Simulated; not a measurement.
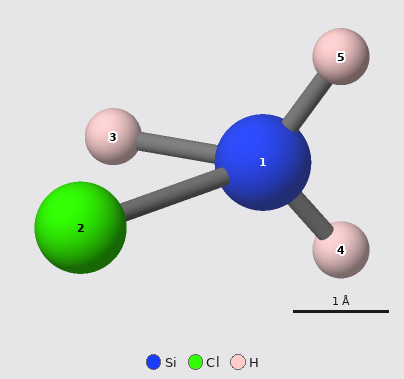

**Figure 1.** The structure as given in the input (ball-and-stick view, seen at a tilt; atoms are numbered from 1 in the order of the input).

## Geometry relaxation of SiH$_{3}$Cl

System: SiH$_{3}$Cl.
Method: RKS PBE-D4/6-31G*.

The input holds or restrains some coordinates. It belongs to a series of runs on one base structure; here: pulled along the bonds that form and break, towards end A. Figures and captions count atoms from 1; the log counts them from 0 in places.

**What the program printed**
```
The last accepted step is kept in [file] (removed where the run ends without a failure and the disk answers)
Engine: dft, x86_64-unknown-linux-gnu
Functional definition: PBE
  parameter kappa = 0.804
  parameter beta = 0.06672455060314922
  exchange = pbe_x(kappa = kappa, mu = beta*pi^2/3)
  correlation = pbe_c(beta = beta)
464 factors; integrals over basis functions are off by at most 7.4e-4 eV
mean field evaluation 1: about -20436.2560 eV, gradient 1.4e1 eV
mean field evaluation 2: about -20434.1778 eV, gradient 2.8e1 eV
mean field evaluation 4: about -20436.9886 eV, gradient 1.1e0 eV
mean field evaluation 8: about -20436.9918 eV, gradient 1.1e-2 eV
mean field -20436.99175395 eV, -751.0455942673 hartree, gradient 8.7e-6 eV, S^2 0.000000; 0 other end points of the search recorded, 0 dependent functions left out
the calculation of the forces begins
reference -20436.99178398 eV, -751.0455953707 hartree; 17, 17 occupied and 27, 27 virtual orbitals, 464 factors
relax step   1: F+E_penalty+E_count = -20437.06577449 eV  Δ(F+E_penalty+E_count) = +0.000e0 eV  max|allowed force component| = 4.383e0 eV/Å  E_restraint = 8.45258788 eV  max|allowed force component, restraints' pulls added| = 2.371e1 eV/Å  Δτ_max = 0.0000 Å  (24 SCF iters, accepted)
  distance Cl 1 - H 2 = 1.8747 Å
  distance Si 0 - Cl 1 = 2.3300 Å
  distance Si 0 - H 2 = 1.6601 Å
these checks for a lower state are left out or cut short: starts, cluster_reference, orbital_swaps, neighbouring_geometries, increment
464 factors; integrals over basis functions are off by at most 8.2e-4 eV
mean field evaluation 16: about -20437.8397 eV, gradient 6.9e0 eV
mean field -20438.15596068 eV, -751.0883780754 hartree, gradient 1.8e-5 eV, S^2 0.000000; 0 other end points of the search recorded, 0 dependent functions left out
the calculation of the forces begins
reference -20438.15599051 eV, -751.0883791715 hartree; 17, 17 occupied and 27, 27 virtual orbitals, 464 factors
relax step   2: F+E_penalty+E_count = -20438.22875701 eV  Δ(F+E_penalty+E_count) = -1.163e0 eV  max|allowed force component| = 2.605e0 eV/Å  E_restraint = 2.52711704 eV  max|allowed force component, restraints' pulls added| = 1.234e1 eV/Å  Δτ_max = 0.2000 Å  (30 SCF iters, accepted)
  distance Cl 1 - H 2 = 2.2064 Å
  distance Si 0 - Cl 1 = 2.2955 Å
  distance Si 0 - H 2 = 1.5544 Å
these checks for a lower state are left out or cut short: starts, cluster_reference, orbital_swaps, neighbouring_geometries, increment
464 factors; integrals over basis functions are off by at most 7.0e-4 eV
mean field evaluation 32: about -20438.9323 eV, gradient 1.3e-5 eV
mean field -20438.93229303 eV, -751.1169077628 hartree, gradient 1.3e-5 eV, S^2 0.000000; 0 other end points of the search recorded, 0 dependent functions left out
the calculation of the forces begins
reference -20438.93232232 eV, -751.1169088394 hartree; 17, 17 occupied and 27, 27 virtual orbitals, 464 factors
relax step   3: F+E_penalty+E_count = -20439.00571622 eV  Δ(F+E_penalty+E_count) = -7.770e-1 eV  max|allowed force component| = 1.410e0 eV/Å  E_restraint = 0.20117221 eV  max|allowed force component, restraints' pulls added| = 3.101e0 eV/Å  Δτ_max = 0.1981 Å  (25 SCF iters, accepted)
  distance Cl 1 - H 2 = 2.4885 Å
  distance Si 0 - Cl 1 = 2.1981 Å
  distance Si 0 - H 2 = 1.5061 Å
these checks for a lower state are left out or cut short: starts, cluster_reference, orbital_swaps, neighbouring_geometries, increment
464 factors; integrals over basis functions are off by at most 6.1e-4 eV
mean field -20439.39029304 eV, -751.1337389529 hartree, gradient 1.5e-5 eV, S^2 0.000000; 0 other end points of the search recorded, 0 dependent functions left out
the calculation of the forces begins
reference -20439.39032222 eV, -751.1337400251 hartree; 17, 17 occupied and 27, 27 virtual orbitals, 464 factors
relax step   4: F+E_penalty+E_count = -20439.46496853 eV  Δ(F+E_penalty+E_count) = -4.593e-1 eV  max|allowed force component| = 9.956e-1 eV/Å  E_restraint = 0.01421557 eV  max|allowed force component, restraints' pulls added| = 5.823e-1 eV/Å  Δτ_max = 0.1978 Å  (24 SCF iters, accepted)
  distance Cl 1 - H 2 = 2.5953 Å
  distance Si 0 - Cl 1 = 2.1197 Å
  distance Si 0 - H 2 = 1.4742 Å
these checks for a lower state are left out or cut short: starts, cluster_reference, orbital_swaps, neighbouring_geometries, increment
464 factors; integrals over basis functions are off by at most 5.7e-4 eV
mean field -20439.44052926 eV, -751.1355851000 hartree, gradient 6.4e-5 eV, S^2 0.000000; 0 other end points of the search recorded, 0 dependent functions left out
the calculation of the forces begins
reference -20439.44055839 eV, -751.1355861704 hartree; 17, 17 occupied and 27, 27 virtual orbitals, 464 factors
relax step   5: F+E_penalty+E_count = -20439.51531678 eV  Δ(F+E_penalty+E_count) = -5.035e-2 eV  max|allowed force component| = 1.011e0 eV/Å  E_restraint = 0.03157035 eV  max|allowed force component, restraints' pulls added| = 1.533e-1 eV/Å  Δτ_max = 0.0296 Å  (23 SCF iters, accepted)
  distance Cl 1 - H 2 = 2.6046 Å
  distance Si 0 - Cl 1 = 2.1000 Å
  distance Si 0 - H 2 = 1.4624 Å
these checks for a lower state are left out or cut short: starts, cluster_reference, orbital_swaps, neighbouring_geometries, increment
464 factors; integrals over basis functions are off by at most 5.7e-4 eV
mean field -20439.44177130 eV, -751.1356307440 hartree, gradient 8.5e-6 eV, S^2 0.000000; 0 other end points of the search recorded, 0 dependent functions left out
the calculation of the forces begins
reference -20439.44180044 eV, -751.1356318150 hartree; 17, 17 occupied and 27, 27 virtual orbitals, 464 factors
relax step   6: F+E_penalty+E_count = -20439.51653992 eV  Δ(F+E_penalty+E_count) = -1.223e-3 eV  max|allowed force component| = 1.019e0 eV/Å  E_restraint = 0.03065709 eV  max|allowed force component, restraints' pulls added| = 1.740e-2 eV/Å  Δτ_max = 0.0093 Å  (21 SCF iters, accepted)
  distance Cl 1 - H 2 = 2.6053 Å
  distance Si 0 - Cl 1 = 2.1018 Å
  distance Si 0 - H 2 = 1.4603 Å
464 factors; integrals over basis functions are off by at most 5.7e-4 eV
mean field evaluation 64: about -20439.4418 eV, gradient 5.8e-4 eV
```

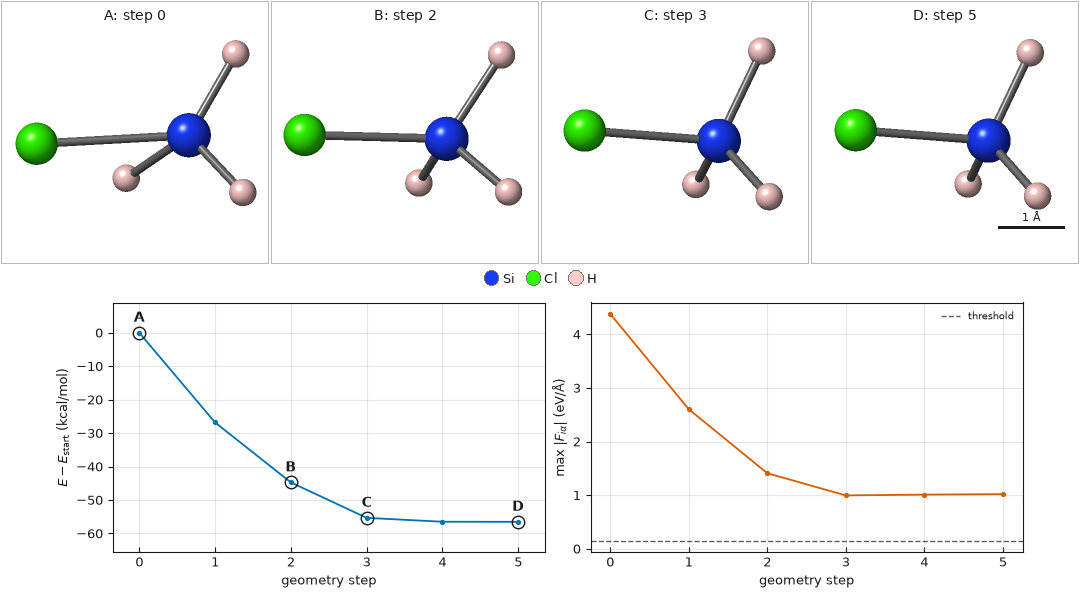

**Figure 2.** Frames of the restrained relaxation (ball-and-stick view, seen at a tilt) above the curves, on which the letters mark them (the first geometry is step 0 here and step 1 in the log).

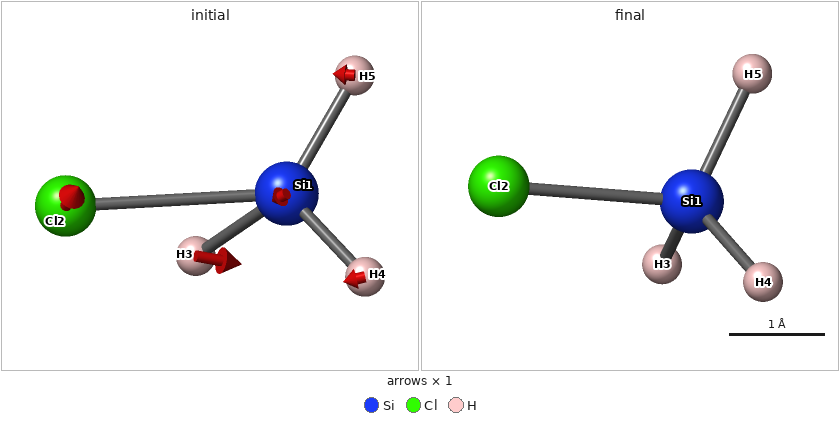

**Figure 3.** Before (left) and after (right) the restrained relaxation, at one scale (ball-and-stick view, seen at a tilt). The red arrows give the displacements, at true length. H3 moves most after the best rigid fit: 0.54 Å. By element the largest moves are H 0.54 Å, Cl 0.46 Å, Si 0.23 Å. Distances before and after: Si1–Cl2 2.330 → 2.102 Å, Si1–H3 1.660 → 1.460 Å, Si1–H4 1.459 → 1.494 Å. Among the angles that change: Cl2–Si1–H3 52.9° → 92.2°, Cl2–Si1–H4 122.4° → 111.6°, H3–Si1–H4 119.6° → 114.6°. Over 5 geometry steps the energy falls by 56.5 kcal/mol. Largest force component: 4.4 eV/Å at the start, 1 eV/Å at the end. (Atoms are counted from 1 in the order of the input.)

```
mean field -20439.44177130 eV, -751.1356307440 hartree, gradient 8.5e-6 eV, S^2 0.000000; 1 other end points of the search recorded, 0 dependent functions left out
the calculation of the forces begins
reference -20439.44180044 eV, -751.1356318150 hartree; 17, 17 occupied and 27, 27 virtual orbitals, 464 factors
Total energy: -20439.51656906 eV, -751.1383795111 hartree
Atom 0 at     0.222849     0.000000     0.048105 Å, force     0.226762    -0.000000     0.830548 eV/Å
Atom 1 at     0.825896    -0.000000     2.061529 Å, force    -0.564473     0.000000     0.187333 eV/Å
Atom 2 at     1.604431    -0.000000    -0.424759 Å, force     0.335817    -0.000000    -1.019111 eV/Å
Atom 3 at    -0.550688     1.232233    -0.293438 Å, force     0.000947    -0.003791     0.000615 eV/Å
Atom 4 at    -0.550688    -1.232233    -0.293438 Å, force     0.000947     0.003791     0.000615 eV/Å
Dipole moment:    -0.151546    -0.000000    -0.419594 e Å
```

**Trajectory as extended XYZ (Å, eV, eV/Å), 6 frames, from step=1 to step=6**
```
5
Properties=species:S:1:pos:R:3:forces:R:3 step=1 energy=-20437.06577
Si    0.0000    0.0000    0.0000    4.3829   0.0000   0.4937
Cl    1.2713    0.0000    1.9526   -1.8022   0.0000   1.5573
H     1.6559    0.0000    0.1178   -1.7580   0.0000  -2.8658
H    -0.6877    1.1914   -0.4862   -0.4114   0.7545   0.4074
H    -0.6877   -1.1914   -0.4862   -0.4114  -0.7545   0.4074
5
Properties=species:S:1:pos:R:3:forces:R:3 step=2 energy=-20438.22876
Si    0.0956    0.0000    0.0479    2.6048   0.0000   0.6534
Cl    1.1746    0.0000    2.0739   -1.8626   0.0000   0.0636
H     1.6446    0.0000   -0.0819   -1.1772   0.0000  -1.9228
H    -0.6815    1.1875   -0.4710    0.2175   0.0817   0.6029
H    -0.6815   -1.1875   -0.4710    0.2175  -0.0817   0.6029
5
Properties=species:S:1:pos:R:3:forces:R:3 step=3 energy=-20439.00572
Si    0.1848    0.0000    0.1059    0.8625   0.0000   0.1535
Cl    1.0337    0.0000    2.1335   -1.4100   0.0000  -0.5183
H     1.6407    0.0000   -0.2799   -0.5391   0.0000  -1.0844
H    -0.6537    1.1769   -0.4307    0.5433  -0.1883   0.7247
H    -0.6537   -1.1769   -0.4307    0.5433   0.1883   0.7247
5
Properties=species:S:1:pos:R:3:forces:R:3 step=4 energy=-20439.46497
Si    0.2277    0.0000    0.0411   -0.0579   0.0000   0.7849
Cl    0.8470    0.0000    2.0683   -0.6662   0.0000  -0.0258
H     1.6328    0.0000   -0.4052    0.0541   0.0000  -0.9956
H    -0.5779    1.2523   -0.3031    0.3350  -0.4391   0.1182
H    -0.5779   -1.2523   -0.3031    0.3350   0.4391   0.1182
5
Properties=species:S:1:pos:R:3:forces:R:3 step=5 energy=-20439.51532
Si    0.2255    0.0000    0.0482    0.0720   0.0000   0.7324
Cl    0.8263    0.0000    2.0604   -0.5560   0.0000   0.2128
H     1.6097    0.0000   -0.4236    0.2917   0.0000  -1.0106
H    -0.5548    1.2406   -0.2935    0.0961  -0.1533   0.0327
H    -0.5548   -1.2406   -0.2935    0.0961   0.1533   0.0327
5
Properties=species:S:1:pos:R:3:forces:R:3 step=6 energy=-20439.51654
Si    0.2228    0.0000    0.0481    0.2268   0.0000   0.8305
Cl    0.8259    0.0000    2.0615   -0.5645   0.0000   0.1873
H     1.6044    0.0000   -0.4248    0.3358   0.0000  -1.0191
H    -0.5507    1.2322   -0.2934    0.0009  -0.0038   0.0006
H    -0.5507   -1.2322   -0.2934    0.0009   0.0038   0.0006
```

The run was set up as follows.

**Input file**
```yaml
crystal:
  periodic: [false, false, false]
  atoms:
    - { symbol: Si, position_ang: [0.0, 0.0, 0.0] }
    - { symbol: Cl, position_ang: [1.2713, 0.0, 1.9526] }
    - { symbol: H, position_ang: [1.6559, 0.0, 0.1178] }
    - { symbol: H, position_ang: [-0.6877, 1.1914, -0.4862] }
    - { symbol: H, position_ang: [-0.6877, -1.1914, -0.4862] }
basis:
  gaussian: { orbitals: "6-31G*" }
hamiltonian:
  xc: pbe
  dispersion: d4
relax:
  f_tol: 0.15
  max_steps: 25
  restrain:
    - { distance: [1, 2], at: 2.57, k: 30.0 }
    - { distance: [0, 1], at: 2.13, k: 30.0 }
    - { distance: [0, 2], at: 1.46, k: 30.0 }
```

Command:
```bash
dft run input.yaml --threads 1 --pin off --max-ram 2048MiB --backend cpu --events-out ev --progress --plain --runs-dir out
```

**Summary**

```csv
quantity,value
outcome,converged under the restraints of the input
total energy,−20439.5166 eV
mean-field energy,−20439.4418 eV
"largest force (length of the vector) at the end, held atoms and coordinates included",1.073 eV/Å
hardware,"1 thread of Intel Xeon (Granite Rapids), 32 GiB of memory available, shared host"
wall time,4.1 s
peak memory,0.11 GiB
```
